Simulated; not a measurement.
**Single-point calculation, with input and output: SrCd (charge +4)**

System: SrCd (2 atoms in the cell, total charge +4).
Method: DFT, r2SCAN, plane waves, PAW, no spin polarisation.

The structure was built on a prototype by a generator; it need not be a known phase. Some settings of this run were made unusual or wrong on purpose. Figures and captions count atoms from 1; the log counts them from 0 in places.

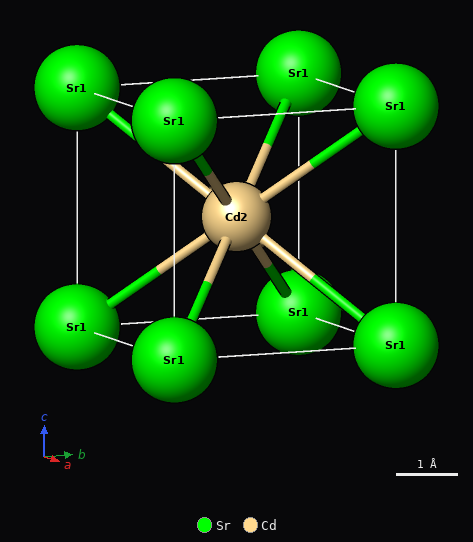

The structure as given in the input (ball-and-stick view of the cell of the calculation, seen slightly off an axis; atoms are numbered from 1 in the order of the input). An atom can appear more than once, as a periodic image.

Input file:
```yaml
crystal:
  lattice:
    - [4.0030019132, 0.0, 0.0]
    - [0.0, 4.0030019132, 0.0]
    - [0.0, 0.0, 4.0030019132]
  atoms:
    - { symbol: Sr, position: [0.0, 0.0, 0.0] }
    - { symbol: Cd, position: [0.5, 0.5, 0.5] }
basis:
  ecutwfc: 500
  ecutrho_ratio: 4
kpoints:
  mp_grid: { grid: [8, 8, 8] }
hamiltonian:
  xc: r2scan
scf:
  occupations: { method: gaussian, width: 0.05 }
  max_iter: 60
output:
  forces: true
  stress: true
total_charge: 4
```

Machine: 4 threads of Arm Neoverse V1, 24 GiB of memory available, shared host.

Command:
```bash
dft run input.yaml --threads 4 --pin off --max-ram 9216MiB --backend cpu --events-out ev --progress --plain --runs-dir out
```

What the program printed:
```
Engine: dft, aarch64-unknown-linux-gnu
Pseudopotentials: kind: paw
Pseudopotential: Sr, paw, valence charge 10, recommended cutoff 500 eV (meta_gga), Sr.paw
Pseudopotential: Cd, paw, valence charge 20, recommended cutoff 500 eV (meta_gga), Cd.paw
Functional definition: r2SCAN
  parameter k0 = 0.174
  parameter k1 = 0.065
  parameter a1 = 4.9479
  exchange = r2scan_x(k0 = k0, k1 = k1, a1 = a1)
  correlation = r2scan_c
Crystal: 2 atoms, lattice volume = 64.144 Å³
Basis set: ecut = 500 eV, 1647 PW (Γ), exchange–correlation on 120×120×120 points (64 copies of the dense FFT grid, shifted against one another)
Bands: 17, of which v1, the nominal top of the filled ones, is band 13 counted from 1 (12 counted from 0)
Symmetry: 48 space group operations
Space group: Pm-3m (ITA 221), of the structure as read, at distance tolerance 4.0e-5 Å
k-points: 35 of 512
Non-local potential: Sr, projectors of the file, l = 0: 3, l = 1: 2, l = 2: 2
Non-local potential: Cd, projectors of the file, l = 0: 3, l = 1: 2, l = 2: 2, l = 3: 1
PAW form: soft (Blöchl's): semilocal exchange-correlation on the pseudo side does not see the compensation charge
PAW frozen core: Sr, regenerated for the run's functional (the file was generated under x = pbe(κ = 0.804, μ = 0.2195149727645171), c = pbe(β = 0.06672455060314922))
PAW frozen core: Cd, regenerated for the run's functional (the file was generated under x = pbe(κ = 0.804, μ = 0.2195149727645171), c = pbe(β = 0.06672455060314922))
PAW one-centre angular grid: Sr, 302 points (default); XC on 160 Gauss nodes
PAW one-centre angular grid: Cd, 590 points (default); XC on 160 Gauss nodes
Initial density: superposition of atomic densities (neutral atoms scaled as one to the charged cell's electrons: chi_scale 0, normalization atom), corrected by the library's trained network
Initial wavefunctions: pseudopotential atomic-orbital guess
Functional: x = r2scan, c = r2scan; τ floored in thin density (d = 2e-4 eV/Å³)
SCF iter   1: F=—  HF=-11906.278888 eV  |F-HF|=—  |Δ(HF+E_count)|=         —  Δρ=4.32e-1  dr2=1.02e2  dr2_τ=6.04e-1  ethr=1.77e-3  ⟨swp⟩=7.3  Hψ=3928  notcnv=0
preconditioner: auto → Resta (q_TF=auto, 2.347 Å⁻¹)  ε∞=1.5  [insulator: Δε(μ)=9.297 eV  Ē_g=28.036 eV  σ=0.050 eV  W_gap=1.00  n_scr=18 (ndim 8)  ℏωp=19.7 eV  f_vac=0.000  D(μ)=0.00/eV (n_scr^D=0)  ε∞_Penn≈1.5]
SCF iter   2: F=—  HF=-11856.971335 eV  |F-HF|=—  |Δ(HF+E_count)|=    4.93e1  Δρ=9.54e-2  dr2=8.58e0  dr2_τ=1.44e0  ethr=1.77e-3  ⟨swp⟩=5.7  Hψ=2589  notcnv=0
SCF iter   3: F=—  HF=-11855.306721 eV  |F-HF|=—  |Δ(HF+E_count)|=    1.66e0  Δρ=3.84e-2  dr2=5.12e-1  dr2_τ=5.94e-2  ethr=1.77e-3  ⟨swp⟩=5.3  Hψ=1946  notcnv=0
SCF iter   4: F=—  HF=-11855.686020 eV  |F-HF|=—  |Δ(HF+E_count)|=   3.79e-1  Δρ=8.07e-3  dr2=6.20e-2  dr2_τ=1.28e-3  ethr=1.77e-3  ⟨swp⟩=2.7  Hψ=1529  notcnv=0
SCF iter   5: F=—  HF=-11855.686509 eV  |F-HF|=—  |Δ(HF+E_count)|=   4.89e-4  Δρ=1.63e-3  dr2=1.16e-3  dr2_τ=2.27e-4  ethr=2.38e-4  ⟨swp⟩=3.3  Hψ=1320  notcnv=0
SCF iter   6: F=—  HF=-11855.686815 eV  |F-HF|=—  |Δ(HF+E_count)|=   3.06e-4  Δρ=3.55e-4  dr2=6.35e-5  dr2_τ=4.27e-6  ethr=4.48e-6  ⟨swp⟩=2.9  Hψ=1031  notcnv=0
SCF iter   7: F=—  HF=-11855.686845 eV  |F-HF|=—  |Δ(HF+E_count)|=   2.96e-5  Δρ=1.52e-5  dr2=1.23e-7  dr2_τ=3.05e-8  ethr=2.44e-7  ⟨swp⟩=2.1  Hψ=904  notcnv=0
SCF iter   8: F=-11855.686845 eV  HF=-11855.686845 eV  |F-HF|=2.54e-9  |Δ(HF+E_count)|=   4.06e-7  Δρ=3.21e-6  dr2=4.26e-9  dr2_τ=5.12e-10  ethr=3.85e-10  ⟨swp⟩=5.0  Hψ=2310  notcnv=0
SCF 1 converged in 8 iterations: F = -11855.686845 eV  dr2 = 4.26e-9
  greatest PAW one-centre occupation: 1.002 electrons in one spin orbital (limit 2), on the Cd atom at site 1 (counted from 0), in its partial waves of l = 1
SCF converged after 8 iterations
Free energy (F): -11855.686845 eV
Harris-Foulkes:  -11855.686845 eV  (|F-HF|=2.54e-9)
Internal energy: -11855.686845 eV  (E = F + TS)
E sigma→0 (E₀):  -11855.686845 eV
Fermi energy:    2.631936 eV
--- Per-component energies (eV) ---
  E_band       = -636.783516
  E_kinetic    = 711.250335
  E_local      = -4471.888377  (includes V_loc(G=0)·N_el)
  E_nonlocal   = 229.433144
  E_hartree    = 1925.181709
  E_xc         = -299.298031
  E_vxc        = -378.297666  (∫ρ·V_xc dr)
  E_paw        = -6821.118176  (= ΣΔE_a)
  E_vpaw       = -603.372461  (= ΣTr[D̂ρ^β])
  E_aug_tail   = 0.000005  (compensation charges beyond the density's cutoff)
  E_vtau       = 25.723081  (kinetic-family band-sum trace: ∫τ·v_τ [+ j·A + Jᵃ·Aᵃ] dr)
  E_ewald      = -3128.536648
  E_core_change = -0.710807  (= ΣΔE_core)
  E_smearing   = -0.000000  (= −TS)
  E_closure    = 0.000000  (closes the sum)
  E_deformation_potential = 58.686825  (in the stress; not in F)
  Σ components = -11855.686845   (vs F -11855.686845, Δ=0.00e0)
--- Forces (eV/Å), atoms counted from 1 ---
  atom   1  Sr    -0.00000000     0.00000000    -0.00000000
  atom   2  Cd    -0.00000000    -0.00000000     0.00000000
  max |Σ_I F_I| component: 2.64e-29 eV/Å
--- Stress (GPa, compression-positive) ---
       38.255030       0.000000       0.000000
        0.000000      38.255030       0.000000
       -0.000000       0.000000      38.255030
  P = ⅓ Tr σ = 38.2550 GPa (382.550 kbar)
```

Outcome:

```json
{"quantity": "outcome", "value": "converged"}
{"quantity": "space group (tolerance 0.01 Å)", "value": "Pm-3m (221)"}
{"quantity": "electrons treated", "value": "26"}
{"quantity": "free energy", "value": "−11855.6868 eV"}
{"quantity": "Fermi energy", "value": "2.632 eV"}
{"quantity": "pressure", "value": "38.26 GPa"}
{"quantity": "largest force (length of the vector)", "value": "under 0.001 eV/Å"}
{"quantity": "wall time", "value": "3.4 s (CPU time 8.8 s)"}
{"quantity": "peak memory", "value": "0.47 GiB"}
```

What went wrong:

The input was spoiled on purpose: a charge that the system can't hold (`total_charge`). The cell cannot bind or give up so many electrons; the background charge dominates. The run converged all the same; its numbers are those of the faulty input and shouldn't be used. The cell is charged and computed with a neutralising background, so its energy and pressure depend on the cell and aren't those of a real crystal.
